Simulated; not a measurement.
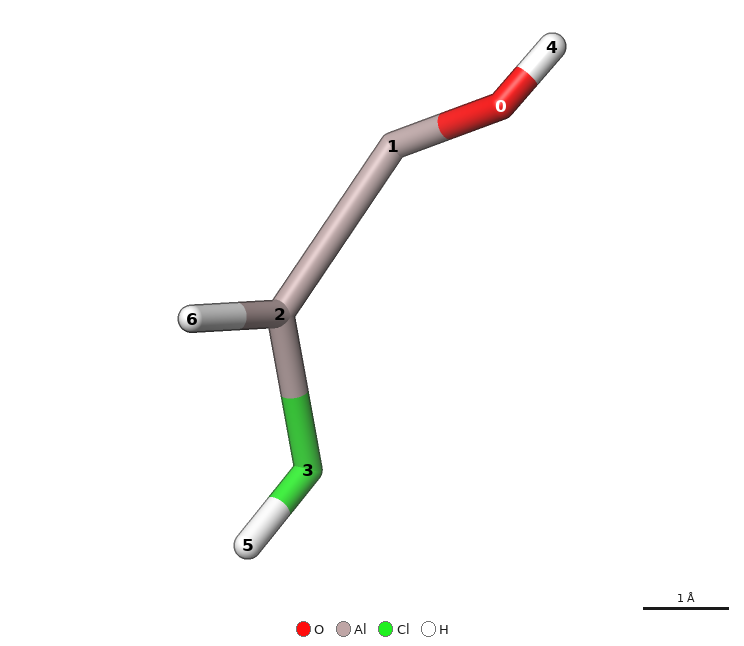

Starting geometry of the run. Atoms are numbered from 0, in the order of the input.

Input file:

```yaml
crystal:
  periodic: [false, false, false]
  atoms:
    - {symbol: O, position_ang: [0.100419, 0.933414, -1.824340]}
    - {symbol: Al, position_ang: [0.057018, 0.949456, -0.123128]}
    - {symbol: Al, position_ang: [0.151940, -1.408351, 0.916680]}
    - {symbol: Cl, position_ang: [-1.668302, -2.134737, 1.717013]}
    - {symbol: H, position_ang: [0.044565, 1.721707, -2.363416]}
    - {symbol: H, position_ang: [-1.427271, -3.374915, 2.132659]}
    - {symbol: H, position_ang: [1.371316, -2.414281, 1.053922]}
basis:
  gaussian: {orbitals: def2-SVP}
hamiltonian: {xc: pbe, dispersion: d4}
relax: {f_tol: 0.03, max_steps: 250}
```

It was started with:

```sh
dft run in.yaml --threads 2 --pin off --events-out ev --progress --plain --max-ram 4352MiB
```

Output (its end):

```
898 factors; their error is unknown
mean field -27789.30366495 eV, -1021.2380734203 hartree, gradient 2.0e-5 eV, S^2 0.000000; 1 other end points of the search recorded, 0 dependent functions left out
the calculation of the forces begins
reference -27789.30370682 eV, -1021.2380749590 hartree; 27, 27 occupied and 56, 56 virtual orbitals, 898 factors
Total energy: -27789.50395743 eV, -1021.2454340334 hartree
Atom 0 at    -0.058660     1.373126    -1.529121 Å, force     0.003666    -0.006383     0.004822 eV/Å
Atom 1 at     0.274583     0.360893    -0.212781 Å, force    -0.002637     0.012227    -0.003357 eV/Å
Atom 2 at    -0.274259    -2.639525    -0.420736 Å, force    -0.000085    -0.006102     0.000577 eV/Å
Atom 3 at    -2.157569    -2.583480     0.682898 Å, force    -0.000070     0.001968    -0.001570 eV/Å
Atom 4 at    -0.243798     2.015352    -2.222460 Å, force    -0.001811     0.000190    -0.000805 eV/Å
Atom 5 at     0.170511    -2.183188     2.534764 Å, force    -0.006928    -0.000414     0.000090 eV/Å
Atom 6 at     0.918877    -2.070886     2.676827 Å, force     0.007864    -0.001487     0.000243 eV/Å
Dipole moment:     0.241737     0.407284    -0.292922 e Å
```

Run time: the calculation behind this (7 atoms in its input) took 41 s of wall time on 2 threads of Arm Neoverse V2. The host was shared with other jobs. The program was a development build.
